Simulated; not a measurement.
# Calculations on SnH4ClF

Part 1: Relaxation

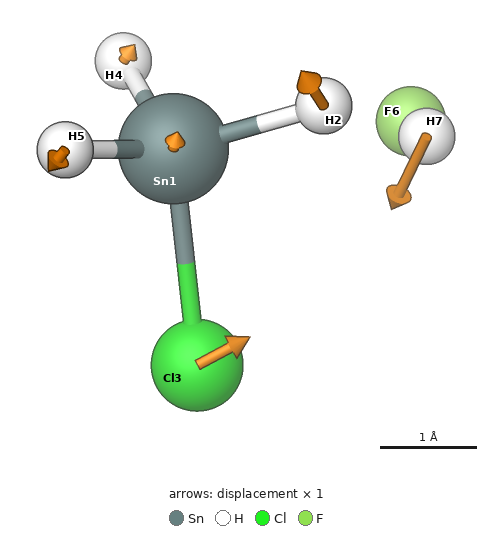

A relaxation of SnH₄ClF. The starting structure is drawn; orange arrows show the displacements, at their true length. The two geometries are superimposed by the best rigid fit.

Style: ball-and-stick. Shown at a tilt.

The run was meant to prepare an end point of a later path (reaction) calculation, from a guessed geometry; whether the relaxed structure still is that end point isn't judged here.

All numbers below come from RKS B3LYP-D4/def2-SVP. Settings: no spin polarisation; force threshold 0.03 eV/Å; at most 50 steps.

**What did the optimiser do to the structure, and how much energy did it gain?**

H7 moves most after the best rigid fit: 1.11 Å. By element the largest moves are H 1.11 Å, Cl 0.64 Å, Sn 0.24 Å, F 0.12 Å. Among the contacts that change: Sn1–Cl3 2.372 → 2.417 Å, Sn1–H2 1.735 → 1.706 Å, F6–H7 0.926 → 0.939 Å. Among the angles between lasting bonds that change: Cl3–Sn1–H5 106.4° → 102.7°, H2–Sn1–H5 109.7° → 112.3°, Cl3–Sn1–H4 108.2° → 106.2°. After 15 accepted moves (17 points after the start) the energy has fallen by 0.287 eV. The largest force component goes from 0.22 to 0.006 eV/Å. The line search rejected the trial steps at points 2, 7 of the run, counted from 0. Cost: 67 s on 1 thread of Arm Neoverse V1, on a shared host, peak memory 0.16 GiB.

Part 2: Relaxation

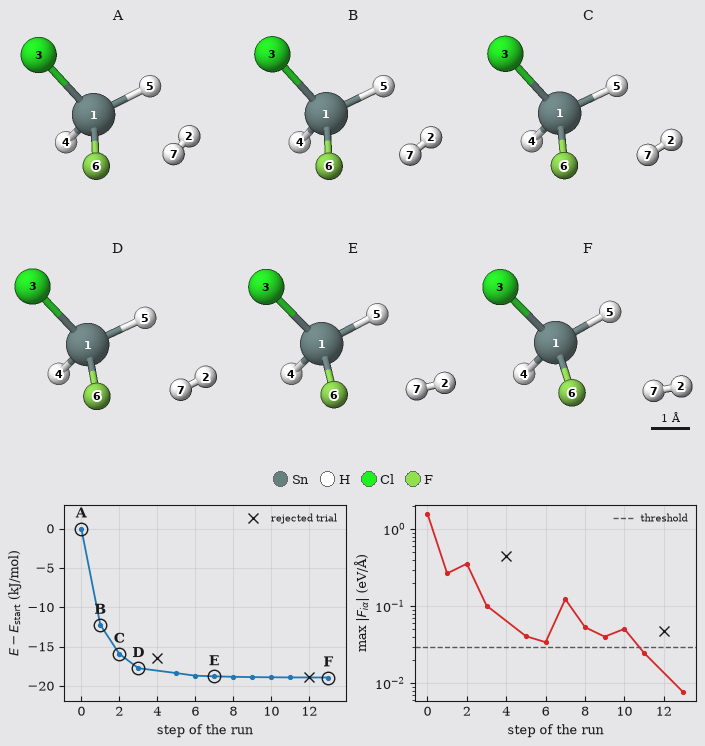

Frames of a relaxation of SnH$_{4}$ClF, marked on the history of the run. Style: ball-and-stick. Shown from a free direction.

The run was meant to prepare an end point of a later path (reaction) calculation, from a guessed geometry; whether the relaxed structure still is that end point isn't judged here.

The calculation used an electronic-structure code, RKS B3LYP-D4/def2-SVP.

Input
```yaml
crystal:
  periodic: [false, false, false]
  atoms:
    - { symbol: Sn, position_ang: [0.232967, 0.449141, -0.413377] }
    - { symbol: H, position_ang: [-0.027987, -0.183071, 2.456869] }
    - { symbol: Cl, position_ang: [2.16549, -0.225845, -1.582518] }
    - { symbol: H, position_ang: [-0.764131, 1.380661, -1.445927] }
    - { symbol: H, position_ang: [-0.428094, -0.942155, 0.315442] }
    - { symbol: F, position_ang: [0.88796, 1.689917, 0.876305] }
    - { symbol: H, position_ang: [0.304395, 0.450853, 2.499406] }
basis:
  gaussian: { orbitals: def2-SVP }
hamiltonian:
  xc: b3lyp
  dispersion: d4
relax:
  f_tol: 0.03
  max_steps: 50
```

Command:
```bash
dft run input.yaml --threads 1 --pin off --max-ram 2048MiB --backend cpu --events-out ev --progress --plain --runs-dir out
```

### Describe the path.

The largest move after the best rigid fit is that of H2, 1.00 Å. Largest moves by element: H 1.00 Å, Sn 0.33 Å, F 0.29 Å, Cl 0.23 Å. Among the contacts that change: H2–H7 0.717 → 0.762 Å, Sn1–F6 1.906 → 1.949 Å. Bond angles that change, for instance: H5–Sn1–F6 112.1° → 106.2°, H4–Sn1–H5 118.5° → 120.8°. After 11 accepted moves (13 points after the start) the energy has fallen by 18.9 kJ/mol. Largest force component: 1.6 eV/Å at the start, 0.0076 eV/Å at the end. The line search rejected the trial steps at points 4, 12 of the run, counted from 0. The forces were under the threshold at step 11 (counted from 0), but the run went on from there. Cost: 50 s on 1 thread of Arm Neoverse V1, with other jobs on the host, peak memory 0.16 GiB. From step 0 to 1: H2 moves most (0.20 Å), energy −12.2 kJ/mol. From step 1 to 2: H2 moves most (0.19 Å), energy −3.69 kJ/mol. From step 2 to 3: H2 moves most (0.20 Å), energy −1.82 kJ/mol. From step 3 to 7: H2 moves most (0.27 Å), energy −1.04 kJ/mol. From step 7 to 13: H2 moves most (0.17 Å), energy −0.15 kJ/mol.

| step | E − E(0), kJ/mol | largest force component, eV/Å | note |
| --- | --- | --- | --- |
| 0 | 0.00 | 1.5906 |  |
| 1 | -12.24 | 0.2669 |  |
| 2 | -15.93 | 0.3568 |  |
| 3 | -17.75 | 0.1020 |  |
| 4 | -16.41 | 0.4531 | rejected |
| 5 | -18.38 | 0.0409 |  |
| 6 | -18.71 | 0.0342 |  |
| 7 | -18.79 | 0.1237 |  |
| 8 | -18.85 | 0.0536 |  |
| 9 | -18.89 | 0.0403 |  |
| 10 | -18.91 | 0.0509 |  |
| 11 | -18.93 | 0.0248 |  |
| 12 | -18.91 | 0.0485 | rejected |
| 13 | -18.94 | 0.0076 |  |

Part 3: Path

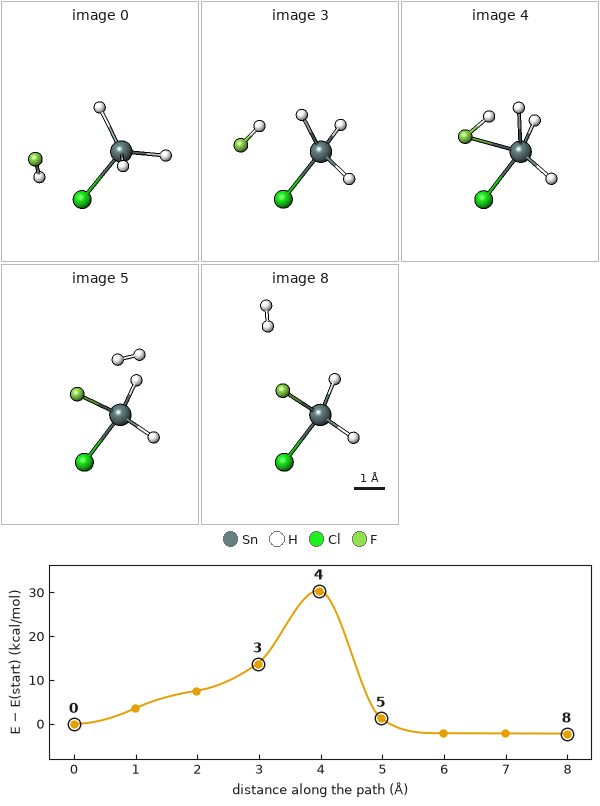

NEB run on SnH4ClF. Images are numbered from 0 (start) to 8 (end). A ball-and-stick model, seen from a free direction.

These are results of RKS B3LYP-D4/def2-SVP, not measurements. Run with 7 movable images; climbing image; force threshold 0.03 eV/Å; iteration limit 60; starting path through a guess of the saddle point.

> Describe the mechanism and the energy profile.

Breaking: F–H (0.94 → 2.31 Å), H–Sn (1.71 → 4.20 Å). Forming: H–H (3.20 → 0.76 Å), F–Sn (3.10 → 1.95 Å). Forward barrier 30.4 kcal/mol, backward barrier 32.6 kcal/mol, with image 4 at the top; the reaction energy is −2.2 kcal/mol. The band is converged. At the top, the vibrational analysis gives one imaginary mode (1010i cm⁻¹), as a transition state must have.
